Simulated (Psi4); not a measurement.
# CH3O (SMILES C[O]) at 3 levels

Aim: a comparison of 3 runs (U-wB97X-V/def2-TZVPP, UTPSSh/def2-TZVPP, UMP3/def2-TZVPP) of CH3O. 

The calculation is run with Psi4 1.11.

1 further run of the same task is left out (set aside as unsound or not needed).

## (1) The system as given

CH3O: 5 atoms, total charge 0, spin state doublet. As SMILES, `C[O]`. The C1–O2 distance was set to 1.762 Å, away from the relaxed value.

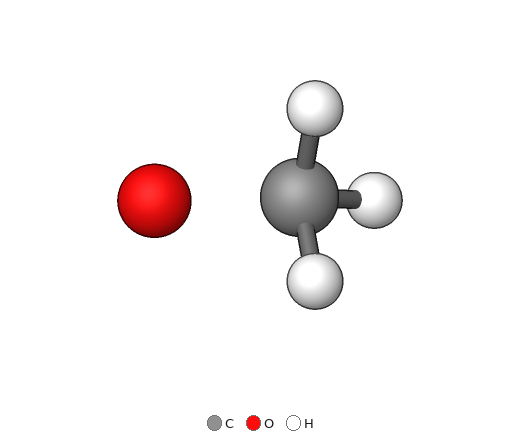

Viewed from a chosen angle; carbon grey, oxygen red, hydrogen white.

## (2) A single-point energy at U-wB97X-V/def2-TZVPP (run 1)

job.json reads:

```json
{
  "schema_name": "qcschema_input",
  "schema_version": 1,
  "molecule": {
    "schema_name": "qcschema_molecule",
    "schema_version": 2,
    "symbols": ["C", "O", "H", "H", "H"],
    "geometry": [-0.55693252, 0.60557407, 0.17789693, 1.8540103, -1.59360604, -0.47999044, -2.34914878, -0.45286153, -0.05246069, -0.63497821, 2.17896005, -1.17817054, -0.53841321, 1.29211158, 2.13999956],
    "molecular_charge": 0,
    "molecular_multiplicity": 2,
    "fix_symmetry": "c1"
  },
  "driver": "energy",
  "model": {
    "method": "wb97x-v",
    "basis": "def2-TZVPP"
  },
  "keywords": {
    "reference": "uks",
    "puream": true,
    "e_convergence": 1e-09,
    "d_convergence": 1e-08,
    "scf_type": "pk",
    "dft_radial_points": 99,
    "dft_spherical_points": 590,
    "maxiter": 200
  }
}
```

The run is started by

```console
$ psi4 --qcschema job.json -n 1 --memory 1600MB
```

stdout:

```text
[...]
  Running in c1 symmetry.
[...]
  Nuclear repulsion =   29.274104900617495
[...]
  Multiplicity = 2
[...]
  Nalpha       = 9
  Nbeta        = 8
[...]
    Number of basis functions: 104
[...]
   @UKS iter   1:  -114.94994840622246   -9.94017e-01   3.00578e-03 ADIIS/DIIS
[...]
   @UKS iter  15:  -115.00515476466472   -1.36424e-11   9.07255e-09 DIIS
[...]
   @S^2 Observed:                7.580686665E-01
[...]
    Orbital Energies [Eh]
    ---------------------
    Alpha Occupied:
       1A    -19.274156     2A    -10.348484     3A     -1.074019
       4A     -0.828569     5A     -0.553185     6A     -0.551818
       7A     -0.492530     8A     -0.474753     9A     -0.418245
    Alpha Virtual:
      10A      0.071614    11A      0.126336    12A      0.187485
      13A      0.190979    14A      0.284777    15A      0.296648
      16A      0.301194    17A      0.399594    18A      0.516364
      19A      0.520760    20A      0.528763    21A      0.528892
      22A      0.555055    23A      0.571635    24A      0.695377
      25A      0.700756    26A      0.837742    27A      0.957616
[...]
  @UKS Final Energy:  -115.00515476466472
   => Energetics <=
    Nuclear Repulsion Energy =             29.2741049006174947
    One-Electron Energy =                -214.2810272395849722
    Two-Electron Energy =                  80.2901436265332507
    DFT Exchange-Correlation Energy =     -10.3589960397756951
    Empirical Dispersion Energy =           0.0000000000000000
    VV10 Nonlocal Energy =                  0.0706199875452015
    Total Energy =                       -115.0051547646647236
[...]
 Multipole Moments:
 ------------------------------------------------------------------------------------
     Multipole            Electronic (a.u.)      Nuclear  (a.u.)        Total (a.u.)
 ------------------------------------------------------------------------------------
 L = 1.  Multiply by 2.5417464519 to convert [e a0] to [Debye]
 Dipole X            :          1.9134544           -2.6762068           -0.7627525
 Dipole Y            :         -1.5721793            2.2228671            0.6506879
 Dipole Z            :         -0.4760943            0.6722481            0.1961538
 Magnitude           :                                                    1.0215979
[...]
```

The result, in JSON:

```text
{
 "driver": "energy",
 "model": {
  "method": "wb97x-v",
  "basis": "def2-TZVPP"
 },
 "success": true,
 "return_result": -115.00515476466472,
 "properties": {
  "calcinfo_nbasis": 104,
  "calcinfo_nmo": 104,
  "calcinfo_nalpha": 9,
  "calcinfo_nbeta": 8,
  "calcinfo_natom": 5,
  "nuclear_repulsion_energy": 29.274104900617495,
  "return_energy": -115.00515476466472,
  "scf_one_electron_energy": -214.28102723958497,
  "scf_two_electron_energy": 80.29014362653325,
  "scf_vv10_energy": 0.07061998754520155,
  "scf_xc_energy": -10.358996039775695,
  "scf_dipole_moment": [-0.7627524815804958, 0.6506878644392704, 0.1961537738970811],
  "scf_total_energy": -115.00515476466472,
  "scf_iterations": 15
 }
}
```

It took 2.1 min on 1 thread of Intel Xeon Platinum 8488C (Sapphire Rapids), shared host; peak memory 0.76 GiB.

## (3) The energy at UTPSSh/def2-TZVPP (run 2)

calc.py reads:

```python
import psi4

psi4.set_memory('1600 MB')
psi4.set_num_threads(1)
psi4.set_output_file('output.dat', False)

molecule = psi4.geometry("""
0 2
C     -0.294716     0.320456     0.094139
O      0.981100    -0.843300    -0.254000
H     -1.243116    -0.239644    -0.027761
H     -0.336016     1.153056    -0.623461
H     -0.284916     0.683756     1.132439
units angstrom
symmetry c1
no_reorient
no_com
""")

options = {'basis': 'def2-TZVPP', 'reference': 'uks', 'puream': True, 'e_convergence': 1e-09, 'd_convergence': 1e-08, 'scf_type': 'pk', 'dft_radial_points': 99, 'dft_spherical_points': 590, 'maxiter': 200}
psi4.set_options(options)

e_tot, wfn = psi4.energy('TPSSH', molecule=molecule, return_wfn=True)
psi4.oeprop(wfn, 'MAYER_INDICES', 'WIBERG_LOWDIN_INDICES', 'QUADRUPOLE', title='TPSSH')
print(f'TPSSH energy: {e_tot:.10f} Eh')
```

The run is started by

```console
$ python calc.py
```

output.dat:

```text
[...]
  Running in c1 symmetry.
[...]
  Nuclear repulsion =   29.274104872042237
[...]
  Multiplicity = 2
[...]
  Nalpha       = 9
  Nbeta        = 8
[...]
    Number of basis functions: 104
[...]
   @UKS iter   1:  -114.92035696660608   -6.78531e-01   5.06194e-03 DIIS/ADIIS
[...]
   @UKS iter  16:  -115.05645765486901   -2.36327e-11   9.98388e-09 DIIS
[...]
   @S^2 Observed:                7.578515384E-01
[...]
    Orbital Energies [Eh]
    ---------------------
    Alpha Occupied:
       1A    -19.117924     2A    -10.188970     3A     -0.924850
       4A     -0.683634     5A     -0.425477     6A     -0.424723
       7A     -0.370645     8A     -0.350457     9A     -0.282962
    Alpha Virtual:
      10A     -0.033650    11A      0.047412    12A      0.103346
      13A      0.108386    14A      0.200905    15A      0.206680
      16A      0.217521    17A      0.314321    18A      0.417069
      19A      0.421826    20A      0.424013    21A      0.429725
      22A      0.450283    23A      0.467458    24A      0.590677
      25A      0.593830    26A      0.732828    27A      0.846688
[...]
  @UKS Final Energy:  -115.05645765486901
   => Energetics <=
    Nuclear Repulsion Energy =             29.2741048720422370
    One-Electron Energy =                -214.3593453299346834
    Two-Electron Energy =                  83.5585406792209682
    DFT Exchange-Correlation Energy =     -13.5297578761975412
    Empirical Dispersion Energy =           0.0000000000000000
    VV10 Nonlocal Energy =                  0.0000000000000000
    Total Energy =                       -115.0564576548690070
[...]
 Multipole Moments:
 ------------------------------------------------------------------------------------
     Multipole            Electronic (a.u.)      Nuclear  (a.u.)        Total (a.u.)
 ------------------------------------------------------------------------------------
 L = 1.  Multiply by 2.5417464519 to convert [e a0] to [Debye]
 Dipole X            :         -8.7000730            7.9679471           -0.7321259
 Dipole Y            :          6.7198791           -6.0971938            0.6226853
 Dipole Z            :          2.0509414           -1.8631736            0.1877678
 Magnitude           :                                                    0.9792865
 L = 2.  Multiply by 1.3450342976 to convert [e a0^2] to [Debye ang]
 Quadrupole XX       :        -45.4120856           35.5714627           -9.8406228
 Quadrupole XY       :         27.5547868          -26.6755225            0.8792643
[...]
```

The script printed:

```text
TPSSH energy: -115.0564576549 Eh
```

Wall time 66 s (1 thread of Intel Xeon Platinum 8488C (Sapphire Rapids), shared host); peak memory 0.68 GiB.

## (4) The energy at UMP3/def2-TZVPP (run 3)

input.json reads:

```json
{
 "schema_name": "qcschema_input",
 "schema_version": 1,
 "molecule": {
  "schema_name": "qcschema_molecule",
  "schema_version": 2,
  "symbols": ["C", "O", "H", "H", "H"],
  "geometry": [-0.55693252, 0.60557407, 0.17789693, 1.8540103, -1.59360604, -0.47999044, -2.34914878, -0.45286153, -0.05246069, -0.63497821, 2.17896005, -1.17817054, -0.53841321, 1.29211158, 2.13999956],
  "molecular_charge": 0,
  "molecular_multiplicity": 2,
  "fix_symmetry": "c1",
  "fix_com": true,
  "fix_orientation": true
 },
 "driver": "energy",
 "model": {
  "method": "mp3",
  "basis": "def2-TZVPP"
 },
 "keywords": {
  "reference": "uhf",
  "puream": true,
  "e_convergence": 1e-09,
  "d_convergence": 1e-08,
  "scf_type": "pk",
  "num_frozen_docc": 2,
  "maxiter": 200,
  "mp_type": "conv"
 }
}
```

The run is started by

```console
$ psi4 --qcschema input.json -n 1 --memory 1600MB
```

stdout:

```text
[...]
  Running in c1 symmetry.
[...]
  Nuclear repulsion =   29.274104900617498
[...]
  Multiplicity = 2
[...]
  Nalpha       = 9
  Nbeta        = 8
[...]
    Number of basis functions: 104
[...]
   @UHF iter   1:  -114.32922774315523   -1.21144e+00   2.75601e-03 ADIIS/DIIS
[...]
   @UHF iter  19:  -114.41548328062288   -6.06803e-12   8.73886e-09 DIIS
[...]
   @S^2 Observed:                8.740635470E-01
[...]
    Orbital Energies [Eh]
    ---------------------
    Alpha Occupied:
       1A    -20.631698     2A    -11.302917     3A     -1.328509
       4A     -0.932319     5A     -0.651573     6A     -0.607706
       7A     -0.573319     8A     -0.556961     9A     -0.518032
    Alpha Virtual:
      10A      0.131310    11A      0.158313    12A      0.218373
      13A      0.219339    14A      0.312761    15A      0.332061
      16A      0.373051    17A      0.432918    18A      0.581517
      19A      0.582671    20A      0.603251    21A      0.610325
      22A      0.628244    23A      0.650191    24A      0.769461
      25A      0.776143    26A      0.902351    27A      1.041624
[...]
  @UHF Final Energy:  -114.41548328062288
   => Energetics <=
    Nuclear Repulsion Energy =             29.2741049006174983
    One-Electron Energy =                -214.1907786780870140
    Two-Electron Energy =                  70.5011904968466467
    Total Energy =                       -114.4154832806228796
  UHF NO Occupations:
  HONO-2 :    7  A 1.9984563
  HONO-1 :    8  A 1.9392990
[...]
 Multipole Moments:
 ------------------------------------------------------------------------------------
     Multipole            Electronic (a.u.)      Nuclear  (a.u.)        Total (a.u.)
 ------------------------------------------------------------------------------------
 L = 1.  Multiply by 2.5417464519 to convert [e a0] to [Debye]
 Dipole X            :         -8.7367311            7.9679471           -0.7687840
 Dipole Y            :          6.7633356           -6.0971938            0.6661418
 Dipole Z            :          2.0636174           -1.8631736            0.2004437
 Magnitude           :                                                    1.0367986
[...]
	SCS-MP2 Total Energy (a.u.)        :  -114.78294137599354
	SOS-MP2 Total Energy (a.u.)        :  -114.78455560138072
[...]
	SOS-PI-MP2 Total Energy (a.u.)     :  -114.81294577990055
[...]
	MP2 Total Energy (a.u.)            :  -114.77971292521919
[...]
	SCS-MP3 Total Energy (a.u.)        :  -114.78941467312640
[...]
	MP3 Total Energy (a.u.)            :  -114.80560611375060
[...]
```

The result, in JSON:

```text
{
 "driver": "energy",
 "model": {
  "method": "mp3",
  "basis": "def2-TZVPP"
 },
 "success": true,
 "return_result": -114.8056061137506,
 "properties": {
  "calcinfo_nbasis": 104,
  "calcinfo_nmo": 104,
  "calcinfo_nalpha": 9,
  "calcinfo_nbeta": 8,
  "calcinfo_natom": 5,
  "nuclear_repulsion_energy": 29.2741049006175,
  "return_energy": -114.8056061137506,
  "scf_one_electron_energy": -214.190778678087,
  "scf_two_electron_energy": 70.50119049684665,
  "scf_dipole_moment": [-0.7687840187173745, 0.666141753058719, 0.20044374869887216],
  "scf_total_energy": -114.41548328062288,
  "scf_iterations": 19,
  "mp2_same_spin_correlation_energy": -0.0803278593979654,
  "mp2_opposite_spin_correlation_energy": -0.2839017851983358,
  "mp2_singles_energy": 0.0,
  "mp2_doubles_energy": -0.3642296445963012,
  "mp2_correlation_energy": -0.3642296445963069,
  "mp2_total_energy": -114.77971292521919
 }
}
```

Wall time 31 s (1 thread of Intel Xeon Platinum 8488C (Sapphire Rapids), shared host); peak memory 1.5 GiB.

## (5) The series

| run | level | frozen core orbitals | integration grid | energy (Eh) | dipole moment (D) | HOMO energy (eV) | LUMO energy (eV) | wall time |
| --- | --- | --- | --- | --- | --- | --- | --- | --- |
| 1 | U-wB97X-V/def2-TZVPP | 0 | 99 radial × 590 angular | -115.005155 | 2.60 | -10.62 | -0.86 | 2.1 min |
| 2 | UTPSSh/def2-TZVPP | 0 | 99 radial × 590 angular | -115.056458 | 2.49 | -7.12 | -4.01 | 66 s |
| 3 | UMP3/def2-TZVPP | 2 | – | -114.805606 | – | -12.61 | 3.55 | 31 s |

## (6) Outcome

| quantity | value |
| --- | --- |
| run 3: total energy | -114.80561 Eh |
| run 3: HOMO energy (Hartree–Fock orbitals) (highest over α and β) | -12.61 eV |
| run 3: LUMO energy (Hartree–Fock orbitals) (lowest over α and β) | 3.55 eV |
| run 3: correlation energy (2 core orbitals frozen) | -390.1 mEh |
| run 3: ⟨S²⟩ of the reference determinant | 0.874 |

**Reading.** Totals of different functionals can't be ranked against each other. Spin contamination of the reference: run 3 ⟨S²⟩ = 0.87. All runs together took 3.8 min, the longest 2.1 min.
